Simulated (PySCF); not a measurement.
## Electronic structure of C₆H₆BCl₃ (SMILES BC1(C(Cl)(Cl)Cl)C=CC=C1) in real space

Input file:

```
{"job": {"kind": "nmr", "xc": "PBE0", "basis": "pcSseg-1"}, "charge": 0, "multiplicity": 1}
B     -0.386649     0.706498    -1.731998
C     -0.249402     0.105054    -0.250122
C     -1.641512    -0.109232     0.326698
Cl    -2.550397     1.418822     0.408557
Cl    -1.552147    -0.777085     1.976673
Cl    -2.587246    -1.243396    -0.666655
C      0.542284    -1.177619    -0.226419
C      1.654091    -1.005274     0.495829
C      1.672716     0.338308     1.039740
C      0.572268     0.990776     0.651443
H     -0.415085     1.861385    -1.881325
H     -0.448506    -0.019082    -2.641152
H      0.222221    -2.059165    -0.747632
H      2.423618    -1.734039     0.674609
H      2.457814     0.718990     1.667390
H      0.278333     1.994004     0.892953
```

Run with:

```sh
OMP_NUM_THREADS=1 python probes_run.py task.json out
```

Geometry: GFN2-xTB.

Method: PBE0/pcSseg-1, SCF density, gas phase, non-relativistic in PySCF 2.14.0.

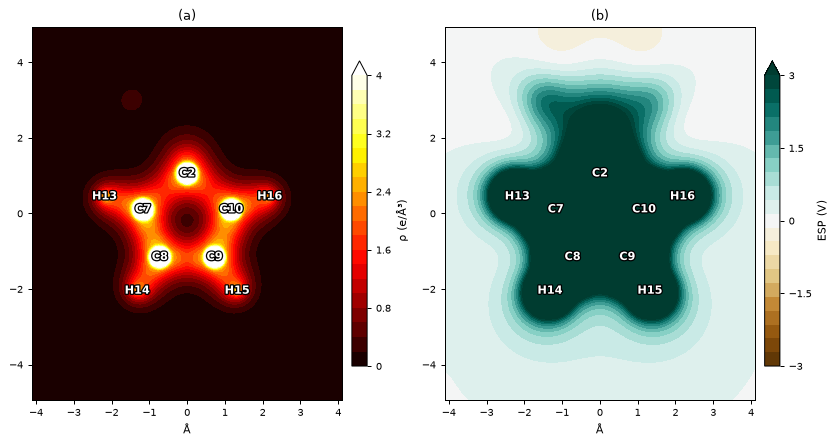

Figure 1. (a) electron density; (b) molecular electrostatic potential on the plane of atoms C2, C7 and H13.

Q: Interpret the plot.

A: Atoms in the plane: C and H.
C–C (1.34 Å): the density is about 2.3 e/Å³ at the midpoint.
C–H (1.07 Å): ρ at the midpoint is about 2.1 e/Å³.
C–C (1.45 Å): ρ is about 1.9 e/Å³ halfway.
C–C (1.51 Å): the density is about 1.7 e/Å³ at the midpoint.
The potential has no marked negative region in this plane.

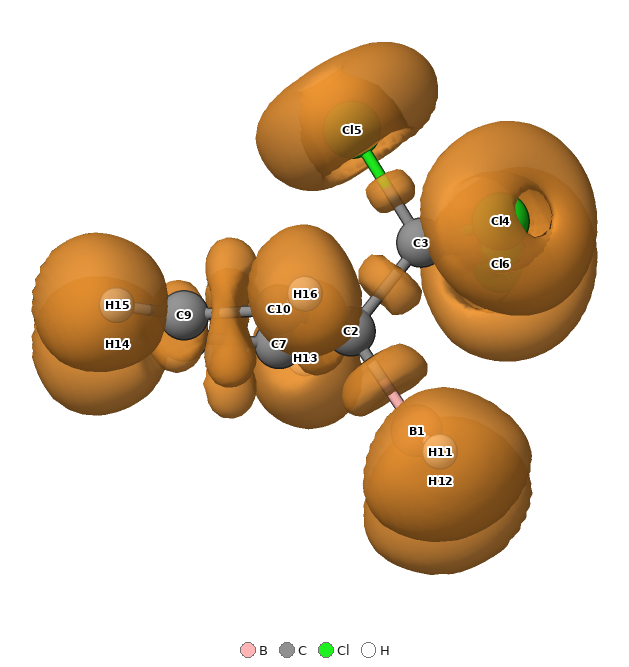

Figure 2. Isosurface of the electron localisation function at 0.8 (orange), seen from one side. Only the valence region is drawn (cores and ρ < 0.01 e/Å³ removed).

Q: Describe the localisation domains.

A: The surface consists of one region between bonded B–C atoms (shared pairs), six regions between bonded C–C atoms (shared pairs), three regions between bonded C–Cl atoms (shared pairs), six regions around hydrogen nuclei and three rings or bowls of non-bonding electrons around Cl.


C–C (1.34 Å): the ELF peaks at about 0.95 between the atoms: a multiple bond. C–B (1.61 Å): the ELF peaks at about 1 between the atoms (localised, covalent bonding).

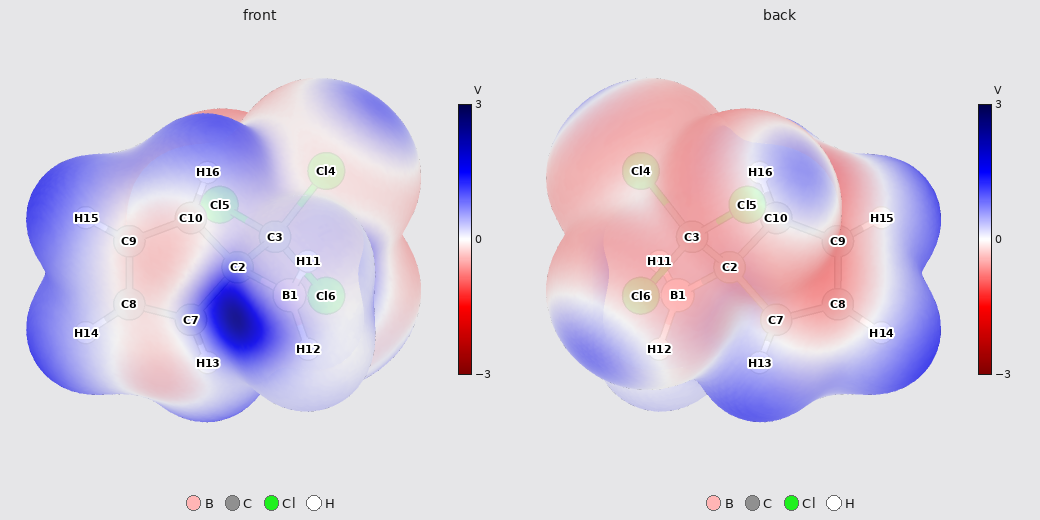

Figure 3. The electrostatic potential painted on the density surface at 0.002 e/bohr³, seen from the front and from behind; the colour scale runs from red (negative) to blue (positive).

Q: Where is the surface potential most negative and most positive?

A: The most negative region (about −0.7 V) lies over the C and Cl atoms, the most positive (about +2.0 V) over B1. Cl4 shows a σ-hole: about +0.8 V at the tip opposite its bond, against about −0.1 V on its flanks. Cl5 shows a σ-hole: about +0.6 V at the tip opposite its bond, against about −0.5 V on its flanks. Cl6 shows a σ-hole: about +0.7 V at the tip opposite its bond, against about −0.1 V on its flanks.

Q: How polar is the molecule by this calculation?

A: Its dipole moment is 1.95 D.

Run time: the PBE0/pcSseg-1 NMR shielding run behind this (16 atoms in its input) took 2.1 min of wall time on one thread of AMD EPYC, with a peak memory of 1 GiB. The host was shared, so the time is rough.
